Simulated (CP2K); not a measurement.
# C2H7FSi2 (SMILES C=C[SiH2][SiH2]F) at PM6

Aim: the vertical electron affinity of C2H7FSi2 at PM6, from 2 runs. 

Program for the calculation: CP2K 2026.2.

5 further runs of the same task are left out: 3 that didn't finish, 2 set aside as unsound or not needed.

## (1) Starting point

C2H7FSi2: 12 atoms, total charge 0, spin state singlet. As SMILES, `C=C[SiH2][SiH2]F`. The shape is that of a PBE0-D4/def2-TZVP optimisation. This is one conformer, not always the lowest.

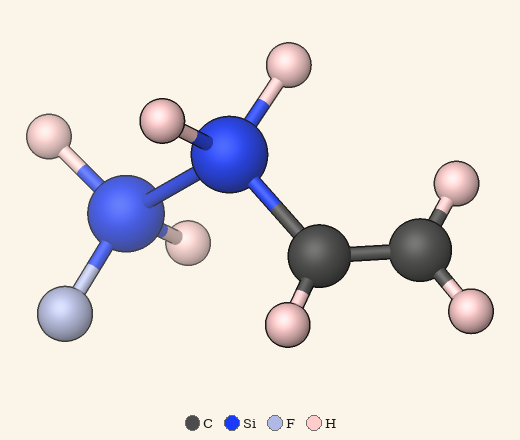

Viewed from a chosen angle; carbon dark grey, silicon blue, fluorine light blue, hydrogen pink.

## (2) A single-point energy at PM6

Input file job.inp:

```
&GLOBAL
   PROJECT job
   RUN_TYPE ENERGY
   PRINT_LEVEL MEDIUM
&END

&FORCE_EVAL
   METHOD QS
   &DFT
      CHARGE 0
      MULTIPLICITY 1
      ! Quickstep
      &QS
         METHOD PM6
         EPS_DEFAULT 1.0E-10
         &SE
            &COULOMB
               CUTOFF [angstrom] 50
               RC_RANGE [angstrom] 0
            &END
            &EXCHANGE
               CUTOFF [angstrom] 50
               RC_RANGE [angstrom] 0
            &END
         &END
      &END
      ! no periodic images
      &POISSON
         PERIODIC NONE
         POISSON_SOLVER ANALYTIC
      &END
      ! self-consistent field
      &SCF
         SCF_GUESS ATOMIC
         EPS_SCF 1.0E-07
         MAX_SCF 80
         ADDED_MOS 4
         &DIAGONALIZATION
            ALGORITHM STANDARD
         &END
         &MIXING
            METHOD DIRECT_P_MIXING
            ALPHA 0.4
         &END
      &END
      ! extra output
      &PRINT
         &MOMENTS
            PERIODIC F
            REFERENCE COM
            MAX_MOMENT 1
         &END
         &MO ON
            ENERGIES T
            OCCUPATION_NUMBERS T
            NDIGITS 6
            &EACH
               QS_SCF 0
            &END
            ADD_LAST NUMERIC
         &END
         &HIRSHFELD OFF
         &END
      &END
   &END
   ! structure
   &SUBSYS
      ! box in angstrom
      &CELL
         ABC [angstrom] 14.8 14.5 14.3
         PERIODIC NONE
      &END
      &COORD
         UNIT bohr
         C     -3.3880900     2.5227844     1.3396268
         C     -1.2088578     2.3101902     0.1045019
         Si     1.3948069     0.1783901     1.1211745
         Si     1.9921493    -3.0796867    -1.8277431
         F      2.5806100    -1.8676163    -4.5546179
         H     -3.7592322     1.4802225     3.0687263
         H     -4.8968473     3.7505394     0.6827580
         H     -0.9545007     3.4054754    -1.6189284
         H      3.8123335     1.5945509     1.3978304
         H      0.7294343    -0.9921062     3.5948260
         H     -0.3136945    -4.6649779    -2.0896591
         H      4.1572085    -4.7417008    -1.1538668
      &END
      &TOPOLOGY
         &CENTER_COORDINATES
         &END
      &END
   &END
&END
```

Launch:

```sh
$ OMP_NUM_THREADS=1 cp2k.psmp job.inp > job.out
```

Log:

```text
CP2K| version string:                                       CP2K version 2026.2
[...]
 GLOBAL| Method name                                                        CP2K
[...]
 GLOBAL| Run type                                                         ENERGY
[...]
                             - Atoms:                                         12
[...]
                             - Spherical basis functions:                     37
[...]
 Number of electrons:                                                         30
[...]
     1 P_Mix/Diag. 0.40E+00    0.0     0.79922797       -28.4039880031 -2.84E+01
[...]
    24 DIIS/Diag.  0.71E-07    0.0     0.00000008       -35.2020918520 -9.24E-14
  *** SCF run converged in    24 steps ***
  Core-core repulsion energy [eV]:                           1764.36982938440110
  Core Hamiltonian energy [eV]:                             -1546.15714815940009
  Two-electron integral energy [eV]:                        -2352.22063032561618
  Electronic energy [eV]:                                   -2722.26746332220819
  Total energy [eV]:                                         -957.89763393780709
  Atomic reference energy [eV]:                               955.00207966958340
  Heat of formation [kcal/mol]:                               -66.77307299265067
[...]
 SE_DIPOLE| Moment [Debye]          0.88615095       0.14903745      -1.60292984
 SE_DIPOLE| Derivative [a.u.]       0.00000000       0.00000000       0.00000000
 ENERGY| Total FORCE_EVAL ( QS ) energy [hartree]            -35.202091851973627
[...]
```

Run time: 1 s. Hardware: 1 thread of Intel Xeon 6975P-C (Granite Rapids), shared host; peak memory 0.19 GiB.

## (3) The doublet anion at the same level

Input file job.inp:

```
&FORCE_EVAL
    METHOD QUICKSTEP
    &DFT
        CHARGE -1
        MULTIPLICITY 2
        UKS T
        # Quickstep
        &QS
            METHOD PM6
            EPS_DEFAULT 1.0E-10
            &SE
                &COULOMB
                    CUTOFF [angstrom] 50
                    RC_RANGE [angstrom] 0
                &END COULOMB
                &EXCHANGE
                    CUTOFF [angstrom] 50
                    RC_RANGE [angstrom] 0
                &END EXCHANGE
            &END SE
        &END QS
        # isolated system
        &POISSON
            PERIODIC NONE
            POISSON_SOLVER ANALYTIC
        &END POISSON
        &SCF
            SCF_GUESS ATOMIC
            EPS_SCF 1.0E-07
            MAX_SCF 80
            ADDED_MOS 8
            &DIAGONALIZATION
                ALGORITHM STANDARD
            &END DIAGONALIZATION
            &MIXING
                METHOD DIRECT_P_MIXING
                ALPHA 0.4
            &END MIXING
        &END SCF
        &PRINT
            &MOMENTS
                PERIODIC F
                REFERENCE COM
                MAX_MOMENT 1
            &END MOMENTS
            &MO ON
                ENERGIES T
                OCCUPATION_NUMBERS T
                NDIGITS 6
                &EACH
                    QS_SCF 0
                &END EACH
                ADD_LAST NUMERIC
            &END MO
            &HIRSHFELD OFF
            &END HIRSHFELD
        &END PRINT
    &END DFT
    &SUBSYS
        &CELL
            ABC [angstrom] 14.8 14.5 14.3
            PERIODIC NONE
        &END CELL
        &COORD
            UNIT bohr
            C     -3.3880900     2.5227844     1.3396268
            C     -1.2088578     2.3101902     0.1045019
            Si     1.3948069     0.1783901     1.1211745
            Si     1.9921493    -3.0796867    -1.8277431
            F      2.5806100    -1.8676163    -4.5546179
            H     -3.7592322     1.4802225     3.0687263
            H     -4.8968473     3.7505394     0.6827580
            H     -0.9545007     3.4054754    -1.6189284
            H      3.8123335     1.5945509     1.3978304
            H      0.7294343    -0.9921062     3.5948260
            H     -0.3136945    -4.6649779    -2.0896591
            H      4.1572085    -4.7417008    -1.1538668
        &END COORD
        &TOPOLOGY
            &CENTER_COORDINATES
            &END CENTER_COORDINATES
        &END TOPOLOGY
    &END SUBSYS
&END FORCE_EVAL

&GLOBAL
    PROJECT job
    RUN_TYPE ENERGY
    PRINT_LEVEL MEDIUM
&END GLOBAL
```

Launch:

```sh
$ OMP_NUM_THREADS=1 cp2k.psmp job.inp > job.out
```

Log:

```text
CP2K| version string:                                       CP2K version 2026.2
[...]
 GLOBAL| Method name                                                        CP2K
[...]
 GLOBAL| Run type                                                         ENERGY
[...]
                             - Atoms:                                         12
[...]
                             - Spherical basis functions:                     37
[...]
 Number of electrons:                                                         16
[...]
     1 P_Mix/Diag. 0.40E+00    0.0     0.40562364       -28.5339898638 -2.85E+01
[...]
    62 DIIS/Diag.  0.47E-07    0.0     0.00000010       -35.2271090310 -1.42E-13
  *** SCF run converged in    62 steps ***
  Core-core repulsion energy [eV]:                           1764.36982938440110
  Core Hamiltonian energy [eV]:                             -1569.28955919888926
  Two-electron integral energy [eV]:                        -2307.31731237152280
  Electronic energy [eV]:                                   -2722.94821538465021
  Total energy [eV]:                                         -958.57838600024945
  Atomic reference energy [eV]:                               955.00207966958340
  Heat of formation [kcal/mol]:                               -82.47158973405722
[...]
 SE_DIPOLE| Moment [Debye]          2.51158867      -3.56223760      -1.68079963
 SE_DIPOLE| Derivative [a.u.]       0.00000000       0.00000000       0.00000000
 ENERGY| Total FORCE_EVAL ( QS ) energy [hartree]            -35.227109031034821
[...]
```

Run time: 1.1 s. Hardware: 1 thread of Intel Xeon 6975P-C (Granite Rapids), shared host; peak memory 0.19 GiB.

## (4) Summary of results

At PM6:

| quantity | value |
| --- | --- |
| singlet C2H7FSi2: total energy | -35.20209 Eh |
| singlet C2H7FSi2: dipole moment | 1.84 D |
| singlet C2H7FSi2: HOMO energy | -8.64 eV |
| singlet C2H7FSi2: LUMO energy | -0.51 eV |
| singlet C2H7FSi2: HOMO–LUMO gap | 8.13 eV |
| singlet C2H7FSi2: heat of formation | -66.8 kcal/mol |
| doublet anion: total energy | -35.22711 Eh |
| doublet anion: HOMO energy (highest over α and β) | -0.86 eV |
| doublet anion: LUMO energy (lowest over α and β) | 4.03 eV |
| doublet anion: heat of formation | -82.5 kcal/mol |
| vertical electron affinity (to the doublet anion) | 0.681 eV |

**Reading.** At fixed nuclei the extra electron is bound by 0.68 eV (65.7 kJ/mol). A minimal valence basis can't be trusted even for the sign of an electron affinity.
